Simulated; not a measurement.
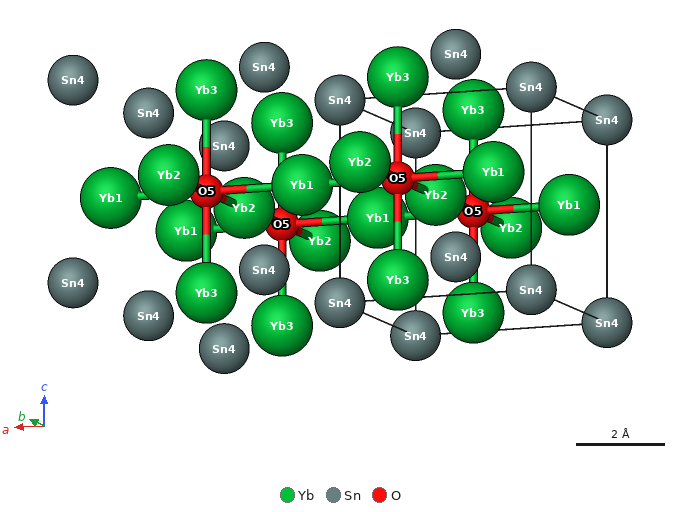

Fig. 1: The structure as given in the input (ball-and-stick view of the cell of the calculation, repeated 2 × 2 × 1, seen at an oblique angle; atoms are numbered from 1 in the order of the input). An atom can appear more than once, as a periodic image.

# Yb3SnO: geometry relaxation (part 1 of 2)

Yb3SnO (5 atoms in the cell), computed with DFT, PBEsol, dispersion d4, plane waves, PAW, no spin polarisation.

The structure was built on a prototype by a generator; it need not be a known phase. Figures and captions count atoms from 1; the log counts them from 0 in places.

Log
```
Engine: dft, aarch64-unknown-linux-gnu
Pseudopotentials: kind: paw
Pseudopotential: Yb, paw, valence charge 24, recommended cutoff 420 eV (normal), Yb.paw
Pseudopotential: Sn, paw, valence charge 14, recommended cutoff 420 eV (normal), Sn.paw
Pseudopotential: O, paw, valence charge 6, recommended cutoff 420 eV (normal), O.paw
Functional definition: PBEsol
  exchange = pbesol_x
  correlation = pbesol_c
Crystal: 5 atoms, lattice volume = 104.169 Å³
Basis set: ecut = 420 eV, 2007 PW (Γ), exchange–correlation on 64×64×64 points (8 copies of the dense FFT grid, shifted against one another)
Bands: 56, of which v1, the nominal top of the filled ones, is band 46 counted from 1 (45 counted from 0)
Symmetry: 48 space group operations
Space group: Pm-3m (ITA 221), of the structure as read, at distance tolerance 4.7e-5 Å
k-points: 35 of 512
Non-local potential: Yb, projectors of the file, l = 0: 3, l = 1: 2, l = 2: 2, l = 3: 3
Non-local potential: Sn, projectors of the file, l = 0: 2, l = 1: 2, l = 2: 2, l = 3: 2
Non-local potential: O, projectors of the file, l = 0: 2, l = 1: 2, l = 2: 1
PAW form: soft (Blöchl's): semilocal exchange-correlation on the pseudo side does not see the compensation charge
PAW frozen core: Yb, regenerated for the run's functional, and the local potential with it (the file was generated under x = pbe(κ = 0.804, μ = 0.2195149727645171), c = pbe(β = 0.06672455060314922))
PAW frozen core: Sn, regenerated for the run's functional, and the local potential with it (the file was generated under x = pbe(κ = 0.804, μ = 0.2195149727645171), c = pbe(β = 0.06672455060314922))
PAW frozen core: O, regenerated for the run's functional, and the local potential with it (the file was generated under x = pbe(κ = 0.804, μ = 0.2195149727645171), c = pbe(β = 0.06672455060314922))
PAW one-centre angular grid: Yb, 590 points (default); XC on 64 Gauss nodes
PAW one-centre angular grid: Sn, 590 points (default); XC on 64 Gauss nodes
PAW one-centre angular grid: O, 110 points (default); XC on 64 Gauss nodes
Initial density: superposition of atomic densities (neutral atoms: chi_scale 0, normalization atom), corrected by the library's trained network
Initial wavefunctions: pseudopotential atomic-orbital guess
Functional: x = pbesol(κ = 0.804, μ = 0.12345679012345678), c = pbesol(β = 0.046)
SCF iter   1: F=—  HF=-47546.766737 eV  |F-HF|=—  |Δ(HF+E_count)|=         —  Δρ=8.20e-3  dr2=5.90e-2  ethr=1.77e-3  ⟨swp⟩=6.7  Hψ=8133  notcnv=0  defer=8
preconditioner: auto → Kerker (q_TF=auto, 2.672 Å⁻¹)  [metal: Δε(μ)=0.004 eV  Ē_g=11.671 eV  σ=0.050 eV  W_gap=0.04  n_scr=32 (ndim 8)  ℏωp=33.7 eV  f_vac=0.000  D(μ)=2.33/eV (n_scr^D=18)]
SCF iter   2: F=—  HF=-47546.749851 eV  |F-HF|=—  |Δ(HF+E_count)|=   1.69e-2  Δρ=2.87e-3  dr2=8.45e-3  ethr=6.42e-5  ⟨swp⟩=2.5  Hψ=4133  notcnv=0  defer=83
SCF iter   3: F=—  HF=-47546.747796 eV  |F-HF|=—  |Δ(HF+E_count)|=   2.06e-3  Δρ=7.49e-4  dr2=6.60e-4  ethr=9.19e-6  ⟨swp⟩=2.0  Hψ=2098  notcnv=0  defer=83
SCF iter   4: F=—  HF=-47546.747730 eV  |F-HF|=—  |Δ(HF+E_count)|=   6.60e-5  Δρ=2.74e-4  dr2=6.29e-5  ethr=7.18e-7  ⟨swp⟩=2.0  Hψ=3403  notcnv=0  defer=83
SCF iter   5: F=—  HF=-47546.747516 eV  |F-HF|=—  |Δ(HF+E_count)|=   2.14e-4  Δρ=8.24e-5  dr2=1.26e-5  ethr=6.83e-8  ⟨swp⟩=2.6  Hψ=3508  notcnv=0  defer=83
SCF iter   6: F=—  HF=-47546.747511 eV  |F-HF|=—  |Δ(HF+E_count)|=   4.57e-6  Δρ=2.09e-5  dr2=7.50e-7  ethr=1.37e-8  ⟨swp⟩=2.0  Hψ=3078  notcnv=0  defer=83
SCF iter   7: F=—  HF=-47546.747511 eV  |F-HF|=—  |Δ(HF+E_count)|=   8.84e-8  Δρ=1.09e-5  dr2=2.90e-7  ethr=1.09e-10  ⟨swp⟩=12.3  Hψ=12903  notcnv=0
SCF iter   8: F=-47546.747511 eV  HF=-47546.747511 eV  |F-HF|=1.22e-7  |Δ(HF+E_count)|=   1.07e-7  Δρ=6.39e-6  dr2=8.35e-8  ethr=1.09e-10  ⟨swp⟩=4.9  Hψ=10197  notcnv=0
SCF 1 converged in 8 iterations: F = -47546.747511 eV  dr2 = 8.35e-8
  greatest PAW one-centre occupation: 0.997 electrons in one spin orbital (limit 2), on the Yb atom at site 0 (counted from 0), in its partial waves of l = 0
relax step   1: F+E_penalty+E_count = -47546.74751093 eV  Δ(F+E_penalty+E_count) = +0.000e0 eV  max|allowed force component| = 7.757e-29 eV/Å  Δτ_max = 0.0000 Å  P = -1.417 GPa  Ω = 104.169 Å³  (8 SCF iters, dr2 threshold 1.00e-7 eV, accepted)
Crystal: 5 atoms, lattice volume = 101.243 Å³
Basis set: ecut = 420 eV, 1935 PW (Γ), exchange–correlation on 64×64×64 points (8 copies of the dense FFT grid, shifted against one another)
Initial density: handed on by an earlier stage of this run
Initial wavefunctions: those handed on with the density
iter 1 solved again at ethr=1.35e-4 eV; its pass at ethr=3.10e-3 eV (dr2=1.24e-1 eV) is discarded
SCF iter   1: F=—  HF=-47546.771722 eV  |F-HF|=—  |Δ(HF+E_count)|=         —  Δρ=1.23e-2  dr2=1.22e-1  ethr=1.35e-4  ⟨swp⟩=2.0  Hψ=10794  notcnv=0
preconditioner: auto → Resta (q_TF=auto, 2.685 Å⁻¹)  ε∞=9.5  [insulator: Δε(μ)=0.078 eV  Ē_g=11.712 eV  σ=0.050 eV  W_gap=0.71  n_scr=26 (ndim 8)  ℏωp=34.2 eV  f_vac=0.000  D(μ)=4.82/eV (n_scr^D=32)  ε∞_Penn≈9.5]
SCF iter   2: F=—  HF=-47546.760162 eV  |F-HF|=—  |Δ(HF+E_count)|=   1.16e-2  Δρ=5.33e-3  dr2=2.54e-2  ethr=1.33e-4  ⟨swp⟩=2.0  Hψ=2547  notcnv=0
preconditioner: auto → Kerker (q_TF=auto, 2.685 Å⁻¹)  [metal: Δε(μ)=0.018 eV  Ē_g=11.745 eV  σ=0.050 eV  W_gap=0.20  n_scr=26 (ndim 8)  ℏωp=34.2 eV  f_vac=0.000  D(μ)=3.89/eV (n_scr^D=26)]
SCF iter   3: F=—  HF=-47546.758209 eV  |F-HF|=—  |Δ(HF+E_count)|=   1.95e-3  Δρ=9.21e-4  dr2=1.52e-3  ethr=2.76e-5  ⟨swp⟩=1.9  Hψ=2491  notcnv=0
SCF iter   4: F=—  HF=-47546.757918 eV  |F-HF|=—  |Δ(HF+E_count)|=   2.91e-4  Δρ=2.75e-4  dr2=1.43e-4  ethr=1.65e-6  ⟨swp⟩=2.1  Hψ=3440  notcnv=0
SCF iter   5: F=—  HF=-47546.757811 eV  |F-HF|=—  |Δ(HF+E_count)|=   1.07e-4  Δρ=1.67e-4  dr2=6.11e-5  ethr=1.56e-7  ⟨swp⟩=2.0  Hψ=3457  notcnv=0
SCF iter   6: F=—  HF=-47546.757799 eV  |F-HF|=—  |Δ(HF+E_count)|=   1.23e-5  Δρ=6.58e-5  dr2=9.88e-6  ethr=6.64e-8  ⟨swp⟩=2.0  Hψ=2982  notcnv=0
SCF iter   7: F=—  HF=-47546.757795 eV  |F-HF|=—  |Δ(HF+E_count)|=   3.96e-6  Δρ=4.30e-5  dr2=2.41e-6  ethr=1.07e-8  ⟨swp⟩=2.0  Hψ=3419  notcnv=0
SCF iter   8: F=-47546.757794 eV  HF=-47546.757794 eV  |F-HF|=6.01e-7  |Δ(HF+E_count)|=   6.07e-7  Δρ=1.49e-5  dr2=4.27e-7  ethr=5.43e-10  ⟨swp⟩=6.9  Hψ=12342  notcnv=0
SCF 2 converged in 8 iterations: F = -47546.757794 eV  dr2 = 4.27e-7
relax step   2: F+E_penalty+E_count = -47546.75779351 eV  Δ(F+E_penalty+E_count) = -1.028e-2 eV  max|allowed force component| = 1.820e-29 eV/Å  Δτ_max = 0.0000 Å  P = +0.689 GPa  Ω = 101.243 Å³  energy of the carried Pulay correction = +3.156e-3 eV  (8 SCF iters, dr2 threshold 5.00e-7 eV, accepted)
Crystal: 5 atoms, lattice volume = 102.182 Å³
iter 1 solved again at ethr=1.21e-5 eV; its pass at ethr=3.10e-3 eV (dr2=1.12e-2 eV) is discarded
SCF iter   1: F=—  HF=-47546.760271 eV  |F-HF|=—  |Δ(HF+E_count)|=         —  Δρ=3.74e-3  dr2=1.15e-2  ethr=1.21e-5  ⟨swp⟩=2.0  Hψ=8452  notcnv=0
preconditioner: auto → Kerker (q_TF=auto, 2.681 Å⁻¹)  [metal: Δε(μ)=0.004 eV  Ē_g=11.751 eV  σ=0.050 eV  W_gap=0.05  n_scr=26 (ndim 8)  ℏωp=34.1 eV  f_vac=0.000  D(μ)=2.41/eV (n_scr^D=18)]
SCF iter   2: F=—  HF=-47546.759081 eV  |F-HF|=—  |Δ(HF+E_count)|=   1.19e-3  Δρ=1.58e-3  dr2=2.29e-3  ethr=1.21e-5  ⟨swp⟩=1.2  Hψ=2160  notcnv=0
preconditioner: auto → Resta (q_TF=auto, 2.681 Å⁻¹)  ε∞=9.4  [insulator: Δε(μ)=0.068 eV  Ē_g=11.742 eV  σ=0.050 eV  W_gap=0.50  n_scr=26 (ndim 8)  ℏωp=34.1 eV  f_vac=0.000  D(μ)=2.85/eV (n_scr^D=18)  ε∞_Penn≈9.4]
SCF iter   3: F=—  HF=-47546.758893 eV  |F-HF|=—  |Δ(HF+E_count)|=   1.88e-4  Δρ=6.83e-4  dr2=5.00e-4  ethr=2.49e-6  ⟨swp⟩=1.2  Hψ=2060  notcnv=0
SCF iter   4: F=—  HF=-47546.758713 eV  |F-HF|=—  |Δ(HF+E_count)|=   1.80e-4  Δρ=1.49e-4  dr2=1.32e-5  ethr=5.43e-7  ⟨swp⟩=2.5  Hψ=3304  notcnv=0
SCF iter   5: F=—  HF=-47546.758714 eV  |F-HF|=—  |Δ(HF+E_count)|=   1.54e-6  Δρ=5.76e-5  dr2=3.90e-6  ethr=1.43e-8  ⟨swp⟩=2.5  Hψ=3356  notcnv=0
SCF iter   6: F=—  HF=-47546.758713 eV  |F-HF|=—  |Δ(HF+E_count)|=   9.00e-7  Δρ=2.36e-5  dr2=7.58e-7  ethr=4.24e-9  ⟨swp⟩=2.0  Hψ=2165  notcnv=0
SCF iter   7: F=-47546.758713 eV  HF=-47546.758713 eV  |F-HF|=6.61e-9  |Δ(HF+E_count)|=   7.87e-8  Δρ=3.67e-6  dr2=1.16e-8  ethr=5.43e-10  ⟨swp⟩=7.1  Hψ=9836  notcnv=0
SCF 3 converged in 7 iterations: F = -47546.758713 eV  dr2 = 1.16e-8
  greatest PAW one-centre occupation: 0.997 electrons in one spin orbital (limit 2), on the Yb atom at site 1 (counted from 0), in its partial waves of l = 0
relax step   3: F+E_penalty+E_count = -47546.75871327 eV  Δ(F+E_penalty+E_count) = -9.198e-4 eV  max|allowed force component| = 8.441e-30 eV/Å  Δτ_max = 0.0000 Å  P = -0.022 GPa  Ω = 102.182 Å³  energy of the carried Pulay correction = +2.133e-3 eV  (7 SCF iters, dr2 threshold 5.00e-7 eV, accepted)
Initial wavefunctions: pseudopotential atomic-orbital guess (no wavefunctions were taken with the density)
iter 1 solved again at ethr=6.94e-8 eV; its pass at ethr=3.10e-3 eV (dr2=6.38e-5 eV) is discarded
SCF iter   1: F=—  HF=-47546.756905 eV  |F-HF|=—  |Δ(HF+E_count)|=         —  Δρ=7.47e-5  dr2=8.91e-7  ethr=6.94e-8  ⟨swp⟩=5.7  Hψ=16235  notcnv=0
preconditioner: auto → Kerker (q_TF=auto, 2.681 Å⁻¹)  [metal: Δε(μ)=0.060 eV  Ē_g=11.736 eV  σ=0.050 eV  W_gap=0.50  n_scr=26 (ndim 8)  ℏωp=34.1 eV  f_vac=0.000  D(μ)=3.05/eV (n_scr^D=18)]
SCF iter   2: F=—  HF=-47546.756755 eV  |F-HF|=—  |Δ(HF+E_count)|=   1.50e-4  Δρ=3.87e-5  dr2=3.45e-7  ethr=9.68e-10  ⟨swp⟩=3.0  Hψ=4469  notcnv=0
SCF iter   3: F=—  HF=-47546.756755 eV  |F-HF|=—  |Δ(HF+E_count)|=   1.09e-7  Δρ=8.85e-6  dr2=4.46e-8  ethr=3.75e-10  ⟨swp⟩=2.0  Hψ=3072  notcnv=0
SCF iter   4: F=—  HF=-47546.756755 eV  |F-HF|=—  |Δ(HF+E_count)|=   1.26e-8  Δρ=1.99e-6  dr2=3.51e-9  ethr=4.85e-11  ⟨swp⟩=2.1  Hψ=3576  notcnv=0
SCF iter   5: F=—  HF=-47546.756755 eV  |F-HF|=—  |Δ(HF+E_count)|=  4.37e-11  Δρ=9.58e-7  dr2=9.18e-10  ethr=3.81e-12  ⟨swp⟩=2.1  Hψ=3603  notcnv=0
SCF iter   6: F=—  HF=-47546.756755 eV  |F-HF|=—  |Δ(HF+E_count)|=  1.46e-11  Δρ=3.76e-7  dr2=1.59e-10  ethr=1.00e-12  ⟨swp⟩=2.4  Hψ=3494  notcnv=0
SCF iter   7: F=—  HF=-47546.756755 eV  |F-HF|=—  |Δ(HF+E_count)|=  2.91e-11  Δρ=1.37e-7  dr2=6.32e-11  ethr=1.00e-12  ⟨swp⟩=7.1  Hψ=10643  notcnv=0
SCF iter   8: F=-47546.756755 eV  HF=-47546.756755 eV  |F-HF|=1.46e-11  |Δ(HF+E_count)|=  4.37e-11  Δρ=3.21e-8  dr2=1.91e-12  ethr=1.00e-12  ⟨swp⟩=5.5  Hψ=8472  notcnv=0
SCF 4 converged in 8 iterations: F = -47546.756755 eV  dr2 = 1.91e-12
relax step   4: F+E_penalty+E_count = -47546.75675524 eV  Δ(F+E_penalty+E_count) = +1.958e-3 eV  max|allowed force component| = 1.672e-29 eV/Å  Δτ_max = 0.0000 Å  P = -0.050 GPa  Ω = 102.182 Å³  stress off target by 4.99e-2 GPa  SCF on the basis re-selected at this cell (its energy is not comparable with the rows above)  (8 SCF iters)
```

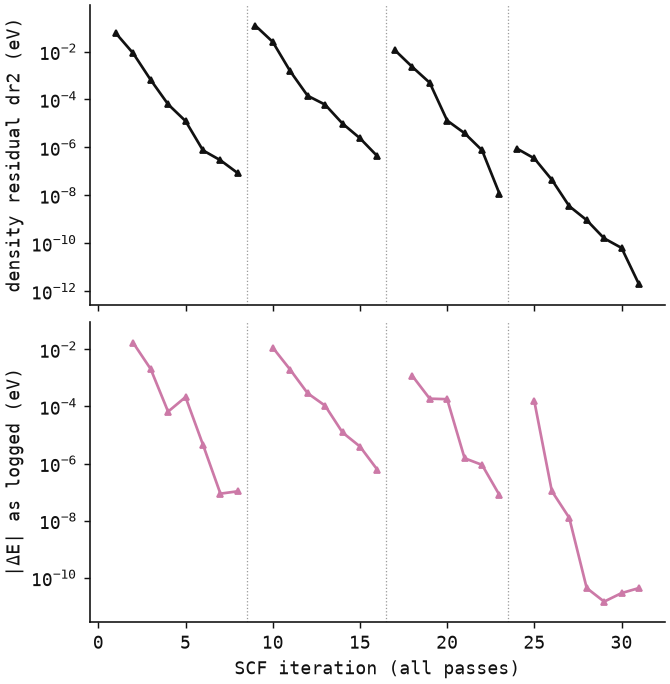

Fig. 2: Convergence of the self-consistent field: density residual dr2 and size of the energy change against the SCF iteration. The dotted lines part the SCF passes of the relaxation: geometry steps, rejected trials and re-solves on a re-selected basis. The passes take 8, 8, 7 and 8 iterations.

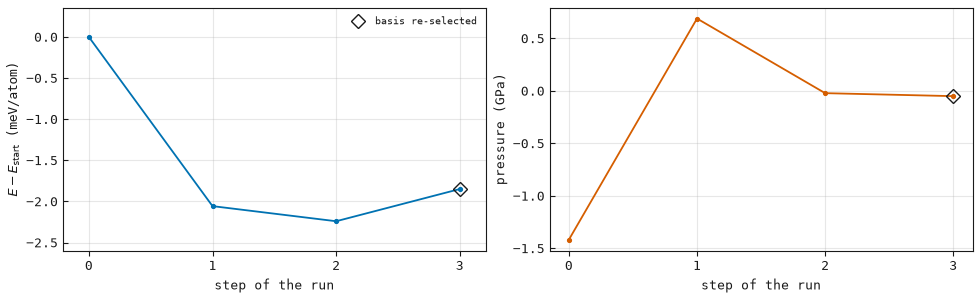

Fig. 3: Progress of the relaxation, step by step (the first geometry is step 0 here and step 1 in the log).

Timing: the run behind this (5 atoms in its input) took 16 s on 8 threads of Arm Neoverse N1, with a peak memory of 0.68 GiB. Command: `dft run input.yaml --threads 8 --pin off --max-ram 14336MiB --backend cpu --events-out ev --progress --plain --runs-dir out`. The host was shared, so the time is rough. The program was a development build.
